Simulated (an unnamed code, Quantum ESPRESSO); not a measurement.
# Gate doping of honeycomb AsSb, 1 layer, part 3 of 7

Aim: where the induced charge goes and how the bands change when honeycomb AsSb, 1 layer is doped by a gate.

Quantum ESPRESSO 7.5; plane-wave DFT, PBE, GBRV ultrasoft pseudopotentials; geometry by the unnamed code with PAW datasets.

So far. Step 3 (SCF with pw.x: neutral sheet, no gate): The run needed 16 iterations to bring the estimated error under 1e-07 Ry.

## 6. Bands along a path: neutral sheet, no gate

The density is frozen and the levels are solved along a path.

g0.bands.in

```
&control
  prefix = 'g0.bands'
  outdir = './out'
  pseudo_dir = './pseudo'
  calculation = 'bands'
  tefield = .true.
  dipfield = .true.
/
&system
  ibrav = 0
  nat = 2
  ntyp = 2
  ecutwfc = 40
  ecutrho = 200
  occupations = 'smearing'
  smearing = 'fd'
  degauss = 0.004
  edir = 3
  emaxpos = 0.234599
  eopreg = 0.01
  eamp = 0.0
  nbnd = 16
/
&electrons
  conv_thr = 1e-07
  mixing_beta = 0.4
  electron_maxstep = 120
  mixing_mode = 'local-TF'
/
ATOMIC_SPECIES
  Sb  121.7600  sb_pbe_v1.4.uspp.F.UPF
  As  74.9216  as_pbe_v1.uspp.F.UPF
CELL_PARAMETERS angstrom
  3.86416307856047 0.00000000000000 -0.00000000000000
  -1.93208153928023 3.34646339039925 0.00000000000000
  -0.00000000000000 0.00000000000000 23.52000000000000
ATOMIC_POSITIONS crystal
  Sb  0.666666666667 0.333333333333 0.467921245202
  As  0.333333333333 0.666666666667 0.532078754798
K_POINTS crystal_b
4
  0.0000000000 0.0000000000 0.0000000000 14
  0.5000000000 0.0000000000 0.0000000000 14
  0.3333333333 0.3333333333 0.0000000000 14
  0.0000000000 0.0000000000 0.0000000000 1
```

Command:

```console
$ cp -r out/g0.save out/g0.bands.save
$ cp out/g0.xml out/g0.bands.xml
$ OMP_NUM_THREADS=1 mpirun -n 4 pw.x -nk 4 -in g0.bands.in > g0.bands.out
```

What it wrote:

```text
[banner, memory and clock lines left out]
Program PWSCF v.7.5 starts

          URL

     Presently no symmetry can be used with electric field

     Atomic positions and unit cell read from directory:
     ./out/g0.bands.save/

     G-vector sticks info

     bravais-lattice index     =            0
     lattice parameter (alat)  =       7.3022  a.u.
     unit-cell volume          =    2052.4635 (a.u.)^3
     number of atoms/cell      =            2
     number of atomic types    =            2
     number of electrons       =        20.00
     number of Kohn-Sham states=           16
     kinetic-energy cutoff     =      40.0000  Ry
     charge density cutoff     =     200.0000  Ry
     Exchange-correlation= SLA  PW   PBE  PBE
                           (   1   4   3   4   0   0   0)

     celldm(1)=   7.302210  celldm(2)=   0.000000  celldm(3)=   0.000000
     celldm(4)=   0.000000  celldm(5)=   0.000000  celldm(6)=   0.000000

     crystal axes: (cart. coord. in units of alat)
               a(1) = (   1.000000   0.000000  -0.000000 )
               a(2) = (  -0.500000   0.866025   0.000000 )
               a(3) = (  -0.000000   0.000000   6.086700 )

     reciprocal axes: (cart. coord. in units 2 pi/alat)
               b(1) = (  1.000000  0.577350  0.000000 )
               b(2) = ( -0.000000  1.154701 -0.000000 )
               b(3) = (  0.000000  0.000000  0.164293 )

     PseudoPot. # 1 for Sb read from file:
     ./pseudo/sb_pbe_v1.4.uspp.F.UPF
     Pseudo is Ultrasoft + core correction, Zval = 15.0
     Generated by new atomic code, or converted to UPF format
     Using radial grid of  891 points,  6 beta functions with:
                l(1) =   0
                l(2) =   0
                l(3) =   1
                l(4) =   1
                l(5) =   2
                l(6) =   2
     Q(r) pseudized with  8 coefficients,  rinner =    1.350   1.350   1.350
                                                       1.350   1.350

     PseudoPot. # 2 for As read from file:
     ./pseudo/as_pbe_v1.uspp.F.UPF
     Pseudo is Ultrasoft + core correction, Zval =  5.0
     Generated by new atomic code, or converted to UPF format
     Using radial grid of  875 points,  6 beta functions with:
                l(1) =   0
                l(2) =   0
                l(3) =   1
                l(4) =   1
                l(5) =   2
                l(6) =   2
     Q(r) pseudized with  8 coefficients,  rinner =    1.300   1.300   1.300
                                                       1.300   1.300

     atomic species   valence    mass     pseudopotential
     Sb               15.00   121.76000     Sb( 1.00)
     As                5.00    74.92160     As( 1.00)

     No symmetry found

   Cartesian axes

     site n.     atom                  positions (alat units)
         1        Sb     tau(   1) = (   0.5000000   0.2886751   2.8480961  )
         2        As     tau(   2) = (  -0.0000000   0.5773503   3.2386036  )

     number of k points=    43  Fermi-Dirac smearing, width (Ry)=  0.0040
                       cart. coord. in units 2pi/alat
        k(    1) = (   0.0000000   0.0000000   0.0000000), wk =   0.0465116
        k(    2) = (   0.0357143   0.0206197   0.0000000), wk =   0.0465116
        k(    3) = (   0.0714286   0.0412393   0.0000000), wk =   0.0465116
        k(    4) = (   0.1071429   0.0618590   0.0000000), wk =   0.0465116
        k(    5) = (   0.1428571   0.0824786   0.0000000), wk =   0.0465116
        k(    6) = (   0.1785714   0.1030983   0.0000000), wk =   0.0465116
        k(    7) = (   0.2142857   0.1237179   0.0000000), wk =   0.0465116
        k(    8) = (   0.2500000   0.1443376   0.0000000), wk =   0.0465116
        k(    9) = (   0.2857143   0.1649572   0.0000000), wk =   0.0465116
        k(   10) = (   0.3214286   0.1855769   0.0000000), wk =   0.0465116
        k(   11) = (   0.3571429   0.2061965   0.0000000), wk =   0.0465116
        k(   12) = (   0.3928571   0.2268162   0.0000000), wk =   0.0465116
        k(   13) = (   0.4285714   0.2474358   0.0000000), wk =   0.0465116
        k(   14) = (   0.4642857   0.2680555   0.0000000), wk =   0.0465116
        k(   15) = (   0.5000000   0.2886751   0.0000000), wk =   0.0465116
        k(   16) = (   0.4880952   0.3092948   0.0000000), wk =   0.0465116
        k(   17) = (   0.4761905   0.3299144   0.0000000), wk =   0.0465116
        k(   18) = (   0.4642857   0.3505341   0.0000000), wk =   0.0465116
        k(   19) = (   0.4523810   0.3711537   0.0000000), wk =   0.0465116
        k(   20) = (   0.4404762   0.3917734   0.0000000), wk =   0.0465116
        k(   21) = (   0.4285714   0.4123930   0.0000000), wk =   0.0465116
        k(   22) = (   0.4166667   0.4330127   0.0000000), wk =   0.0465116
        k(   23) = (   0.4047619   0.4536324   0.0000000), wk =   0.0465116
        k(   24) = (   0.3928571   0.4742520   0.0000000), wk =   0.0465116
        k(   25) = (   0.3809524   0.4948717   0.0000000), wk =   0.0465116
        k(   26) = (   0.3690476   0.5154913   0.0000000), wk =   0.0465116
        k(   27) = (   0.3571429   0.5361110   0.0000000), wk =   0.0465116
        k(   28) = (   0.3452381   0.5567306   0.0000000), wk =   0.0465116
        k(   29) = (   0.3333333   0.5773503   0.0000000), wk =   0.0465116
        k(   30) = (   0.3095238   0.5361110   0.0000000), wk =   0.0465116
        k(   31) = (   0.2857143   0.4948717   0.0000000), wk =   0.0465116
        k(   32) = (   0.2619048   0.4536324   0.0000000), wk =   0.0465116
        k(   33) = (   0.2380952   0.4123930   0.0000000), wk =   0.0465116
        k(   34) = (   0.2142857   0.3711537   0.0000000), wk =   0.0465116
        k(   35) = (   0.1904762   0.3299144   0.0000000), wk =   0.0465116
        k(   36) = (   0.1666667   0.2886751   0.0000000), wk =   0.0465116
        k(   37) = (   0.1428571   0.2474358   0.0000000), wk =   0.0465116
        k(   38) = (   0.1190476   0.2061965   0.0000000), wk =   0.0465116
        k(   39) = (   0.0952381   0.1649572   0.0000000), wk =   0.0465116
        k(   40) = (   0.0714286   0.1237179   0.0000000), wk =   0.0465116
        k(   41) = (   0.0476190   0.0824786   0.0000000), wk =   0.0465116
        k(   42) = (   0.0238095   0.0412393   0.0000000), wk =   0.0465116
        k(   43) = (   0.0000000   0.0000000   0.0000000), wk =   0.0465116

     Dense  grid:    98313 G-vectors     FFT dimensions: (  36,  36, 216)

     Smooth grid:    70205 G-vectors     FFT dimensions: (  30,  30, 180)

     The potential is recalculated from file :
     ./out/g0.bands.save/charge-density

     negative rho (up, down):  3.804E-04 0.000E+00

     Adding external electric field

[...]
-31.4286 -31.4232 -31.3614 -31.3594 -31.3385 -14.9086  -9.6521  -5.0332
    -3.5989  -3.3587  -0.9365   0.7455   0.8961   2.0421   2.3400   2.7710

          k = 0.2143 0.1237 0.0000 (  8787 PWs)   bands (ev):

   -31.4289 -31.4214 -31.3623 -31.3596 -31.3375 -14.7529  -9.7028  -5.4421
    -3.7844  -3.3530  -1.1645   0.9000   1.0079   2.1797   2.5167   2.9487

          k = 0.2500 0.1443 0.0000 (  8787 PWs)   bands (ev):

   -31.4291 -31.4195 -31.3632 -31.3599 -31.3364 -14.5728  -9.7966  -5.7730
    -3.9618  -3.3885  -1.3435   0.9073   1.0872   2.3316   2.7172   3.1496

          k = 0.2857 0.1650 0.0000 (  8769 PWs)   bands (ev):

   -31.4294 -31.4176 -31.3642 -31.3601 -31.3353 -14.3713  -9.9430  -6.0111
    -4.1247  -3.4810  -1.4479   0.7926   1.1346   2.5280   2.9261   3.3547

          k = 0.3214 0.1856 0.0000 (  8755 PWs)   bands (ev):

   -31.4297 -31.4158 -31.3651 -31.3603 -31.3343 -14.1528 -10.1419  -6.1530
    -4.2683  -3.6313  -1.4731   0.6142   1.1562   2.7617   3.1055   3.5555

          k = 0.3571 0.2062 0.0000 (  8753 PWs)   bands (ev):

   -31.4300 -31.4142 -31.3659 -31.3605 -31.3333 -13.9245 -10.3805  -6.2084
    -4.3895  -3.8218  -1.4345   0.4206   1.1600   2.9549   3.2465   3.7894

          k = 0.3929 0.2268 0.0000 (  8742 PWs)   bands (ev):

   -31.4302 -31.4129 -31.3666 -31.3606 -31.3325 -13.6984 -10.6342  -6.1984
    -4.4859  -4.0246  -1.3577   0.2410   1.1542   2.9546   3.5077   4.0860

          k = 0.4286 0.2474 0.0000 (  8734 PWs)   bands (ev):

   -31.4304 -31.4118 -31.3671 -31.3607 -31.3319 -13.4947 -10.8690  -6.1517
    -4.5559  -4.2085  -1.2706   0.0940   1.1453   2.8672   3.8581   4.4199

          k = 0.4643 0.2681 0.0000 (  8748 PWs)   bands (ev):

   -31.4305 -31.4112 -31.3674 -31.3608 -31.3316 -13.3452 -11.0416  -6.1018
    -4.5982  -4.3400  -1.2011  -0.0049   1.1382   2.7919   4.2435   4.7128

          k = 0.5000 0.2887 0.0000 (  8748 PWs)   bands (ev):

   -31.4306 -31.4110 -31.3675 -31.3608 -31.3314 -13.2889 -11.1065  -6.0805
    -4.6124  -4.3885  -1.1742  -0.0404   1.1355   2.7635   4.5795   4.6698

          k = 0.4881 0.3093 0.0000 (  8764 PWs)   bands (ev):

   -31.4305 -31.4110 -31.3675 -31.3609 -31.3314 -13.2846 -11.1075  -6.0822
    -4.6392  -4.3877  -1.1358  -0.0401   1.1151   2.7719   4.5971   4.6758

          k = 0.4762 0.3299 0.0000 (  8772 PWs)   bands (ev):

   -31.4303 -31.4112 -31.3674 -31.3610 -31.3314 -13.2720 -11.1108  -6.0884
    -4.7134  -4.3855  -1.0286  -0.0382   1.0591   2.7972   4.6441   4.6948

          k = 0.4643 0.3505 0.0000 (  8774 PWs)   bands (ev):

   -31.4299 -31.4115 -31.3673 -31.3611 -31.3314 -13.2511 -11.1165  -6.1016
    -4.8190  -4.3824  -0.8761  -0.0298   0.9811   2.8399   4.7008   4.7357

          k = 0.4524 0.3712 0.0000 (  8762 PWs)   bands (ev):

   -31.4293 -31.4118 -31.3672 -31.3613 -31.3313 -13.2223 -11.1253  -6.1263
    -4.9355  -4.3792  -0.7188   0.0016   0.8995   2.9015   4.7471   4.8065

          k = 0.4405 0.3918 0.0000 (  8766 PWs)   bands (ev):

   -31.4287 -31.4123 -31.3671 -31.3615 -31.3313 -13.1859 -11.1377  -6.1681
    -5.0427  -4.3771  -0.6158   0.0897   0.8336   2.9846   4.7963   4.8857

          k = 0.4286 0.4124 0.0000 (  8762 PWs)   bands (ev):

   -31.4279 -31.4128 -31.3669 -31.3618 -31.3312 -13.1426 -11.1545  -6.2311
    -5.1247  -4.3775  -0.6047   0.2476   0.8016   3.0931   4.8520   4.9645

          k = 0.4167 0.4330 0.0000 (  8740 PWs)   bands (ev):

   -31.4271 -31.4134 -31.3667 -31.3621 -31.3312 -13.0933 -11.1763  -6.3145
    -5.1730  -4.3823  -0.6650   0.4255   0.8248   3.2325   4.9083   5.0381

          k = 0.4048 0.4536 0.0000 (  8752 PWs)   bands (ev):

   -31.4262 -31.4141 -31.3665 -31.3624 -31.3311 -13.0393 -11.2034  -6.4115
    -5.1876  -4.3935  -0.7614   0.5544   0.9281   3.4088   4.9315   5.0937

          k = 0.3929 0.4743 0.0000 (  8748 PWs)   bands (ev):

   -31.4253 -31.4148 -31.3663 -31.3628 -31.3310 -12.9822 -11.2356  -6.5120
    -5.1736  -4.4132  -0.8694   0.6265   1.0854   3.6272   4.8532   5.1505

          k = 0.3810 0.4949 0.0000 (  8748 PWs)   bands (ev):

   -31.4243 -31.4155 -31.3661 -31.3631 -31.3310 -12.9247 -11.2718  -6.6060
    -5.1378  -4.4430  -0.9732   0.6771   1.2374   3.8890   4.7259   5.2296

          k = 0.3690 0.5155 0.0000 (  8724 PWs)   bands (ev):

   -31.4235 -31.4161 -31.3658 -31.3635 -31.3309 -12.8701 -11.3095  -6.6858
    -5.0871  -4.4832  -1.0621   0.7216   1.3542   4.1862   4.6111   5.2921

          k = 0.3571 0.5361 0.0000 (  8724 PWs)   bands (ev):

   -31.4227 -31.4167 -31.3656 -31.3638 -31.3309 -12.8232 -11.3445  -6.7459
    -5.0286  -4.5315  -1.1293   0.7609   1.4281   4.4482   4.5841   5.2889

          k = 0.3452 0.5567 0.0000 (  8736 PWs)   bands (ev):

   -31.4222 -31.4172 -31.3655 -31.3640 -31.3308 -12.7902 -11.3708  -6.7830
    -4.9746  -4.5787  -1.1706   0.7903   1.4635   4.4409   4.8481   5.2370

          k = 0.3333 0.5774 0.0000 (  8736 PWs)   bands (ev):

   -31.4220 -31.4173 -31.3654 -31.3641 -31.3308 -12.7777 -11.3812  -6.7955
    -4.9493  -4.6019  -1.1844   0.8021   1.4719   4.4262   4.9983   5.2204

          k = 0.3095 0.5361 0.0000 (  8751 PWs)   bands (ev):

   -31.4226 -31.4169 -31.3656 -31.3638 -31.3309 -12.8352 -11.3299  -6.7461
    -5.0573  -4.5002  -1.1318   0.7401   1.4662   4.4753   4.8104   4.8902

          k = 0.2857 0.4949 0.0000 (  8735 PWs)   bands (ev):

   -31.4238 -31.4161 -31.3658 -31.3633 -31.3311 -13.0028 -11.1747  -6.6035
    -5.2708  -4.2951  -0.9872   0.5581   1.4766   4.3661   4.5594   4.6441

          k = 0.2619 0.4536 0.0000 (  8761 PWs)   bands (ev):

   -31.4251 -31.4157 -31.3659 -31.3627 -31.3315 -13.2450 -10.9439  -6.3803
    -5.4935  -4.0652  -0.7773   0.3193   1.4782   3.9379   4.2896   4.5740

          k = 0.2381 0.4124 0.0000 (  8753 PWs)   bands (ev):

   -31.4262 -31.4157 -31.3658 -31.3621 -31.3322 -13.5230 -10.6739  -6.0934
    -5.6800  -3.8385  -0.5417   0.0972   1.4399   3.5426   3.9277   4.2833

          k = 0.2143 0.3712 0.0000 (  8783 PWs)   bands (ev):

   -31.4271 -31.4162 -31.3654 -31.3615 -31.3330 -13.8100 -10.3963  -5.8573
    -5.6974  -3.6356  -0.3820  -0.0009   1.3643   3.1950   3.5642   3.9163

          k = 0.1905 0.3299 0.0000 (  8785 PWs)   bands (ev):

   -31.4277 -31.4172 -31.3647 -31.3610 -31.3341 -14.0893 -10.1393  -5.8663
    -5.3363  -3.4756  -0.4124   0.1175   1.2837   2.8911   3.2361   3.5921

          k = 0.1667 0.2887 0.0000 (  8775 PWs)   bands (ev):

   -31.4281 -31.4187 -31.3639 -31.3605 -31.3352 -14.3501  -9.9273  -5.7837
    -4.9237  -3.3718  -0.4647   0.2347   1.2406   2.6263   2.9440   3.3243

          k = 0.1429 0.2474 0.0000 (  8775 PWs)   bands (ev):

   -31.4284 -31.4204 -31.3629 -31.3601 -31.3365 -14.5853  -9.7753  -5.5735
    -4.4990  -3.3261  -0.4616   0.2369   1.2347   2.3996   2.6834   3.0939

          k = 0.1190 0.2062 0.0000 (  8781 PWs)   bands (ev):

   -31.4284 -31.4222 -31.3619 -31.3597 -31.3377 -14.7900  -9.6837  -5.2371
    -4.0851  -3.3275  -0.3980   0.1414   1.1872   2.2014   2.4586   2.8865

          k = 0.0952 0.1650 0.0000 (  8789 PWs)   bands (ev):

   -31.4283 -31.4240 -31.3610 -31.3594 -31.3389 -14.9610  -9.6402  -4.7931
    -3.7078  -3.3576  -0.2899  -0.0065   1.0322   2.0085   2.2736   2.7069

          k = 0.0714 0.1237 0.0000 (  8807 PWs)   bands (ev):

   -31.4282 -31.4256 -31.3601 -31.3592 -31.3398 -15.0960  -9.6274  -4.2717
    -3.4189  -3.3724  -0.3137  -0.0460   0.7877   1.8279   2.1251   2.5626

          k = 0.0476 0.0825 0.0000 (  8831 PWs)   bands (ev):

   -31.4281 -31.4269 -31.3595 -31.3590 -31.3406 -15.1934  -9.6294  -3.7166
    -3.4413  -3.1552  -0.6278   0.1251   0.5486   1.6902   2.0133   2.4557

          k = 0.0238 0.0412 0.0000 (  8847 PWs)   bands (ev):

   -31.4280 -31.4277 -31.3590 -31.3589 -31.3410 -15.2522  -9.6350  -3.4697
    -3.2088  -3.0152  -1.0189   0.2868   0.4002   1.6079   1.9424   2.3885

          k = 0.0000 0.0000 0.0000 (  8819 PWs)   bands (ev):

   -31.4280 -31.4280 -31.3589 -31.3589 -31.3412 -15.2719  -9.6376  -3.4786
    -2.9687  -2.9687  -1.2286   0.3531   0.3531   1.5807   1.9178   2.3651

     XML data file, pseudopotentials, collected wavefunctions

[key lines of the parts left out:]
Dipole field         -0.0003 Ry au,
```

This step gave:

```
valence top, on the run's zero       : -2.969 eV
conduction bottom, on the run's zero : -1.473 eV
gap by band count                    : 1.496 eV
```

Band numbers count within the set of bands kept for display. Electronic bands along the path, in eV, zero at the highest filled level of the SCF mesh; v1 is the highest filled band, c1 the lowest empty one:

| point | v4 | v3 | v2 | v1 | c1 | c2 | c3 | c4 |
| --- | --- | --- | --- | --- | --- | --- | --- | --- |
| Γ | -6.67 | -0.51 | 0.00 | 0.00 | 1.74 | 3.32 | 3.32 | 4.55 |
| M | -8.14 | -3.11 | -1.65 | -1.42 | 1.79 | 2.93 | 4.10 | 5.73 |
| K | -8.41 | -3.83 | -1.98 | -1.64 | 1.78 | 3.77 | 4.44 | 7.39 |
| Γ | -6.67 | -0.51 | 0.00 | 0.00 | 1.74 | 3.32 | 3.32 | 4.55 |

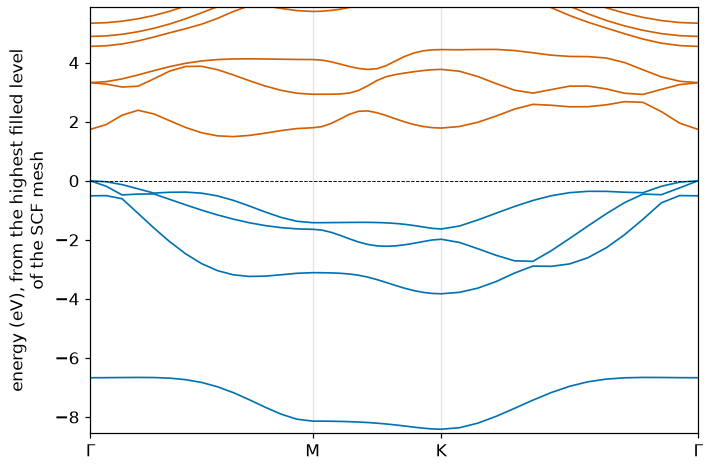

Electronic bands along the path; lines of filled and empty bands in two colours.

Along this path the valence top lies at Γ and the conduction bottom between Γ and M.

(Continued in part 4 of 7.)

[Logs are printed without paths, hosts, clocks, repeated set-up lines and the standing remarks that a program may print on its own settings, such as how far it seeks lower states.]

[Hosts, paths, dates, database ids (printed as entryN), source tags and the programs' standing remarks are cut or masked in the printed files.]

[Maps of the electrostatic potential energy from the unnamed code leave out the sawtooth potential of an applied field or a dipole correction, so their vacuum need not be flat; planar profiles and work functions include it.]
